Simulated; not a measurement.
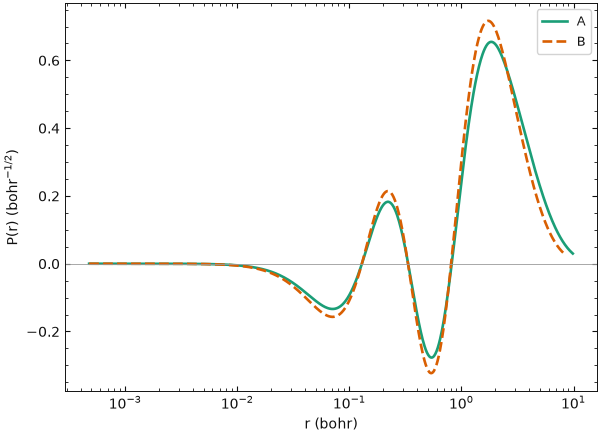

The neutral dubnium atom was computed in two configurations: [Rn] 5f12 6d7; [Rn] 5f14 6d5. The calculation used the in-house radial solver at this level: scalar-relativistic Kohn-Sham, SCAN, spin-unpolarised, spherical densities, finite nucleus.

The plot shows P(r) = r R(r) of the 6d orbital in both runs (large components where relativistic).

### Assign A and B.

A is [Rn] 5f14 6d5 (⟨r⟩ = 2.70 bohr, eigenvalue −2.14 eV); B is [Rn] 5f12 6d7 (⟨r⟩ = 2.35 bohr, eigenvalue −3.31 eV). The orbital is smaller where the other electrons screen the nucleus less.

Timing: of two timed runs behind this, the shorter took 0.18 s of wall time and the longer 0.19 s, on one thread (processor not recorded).
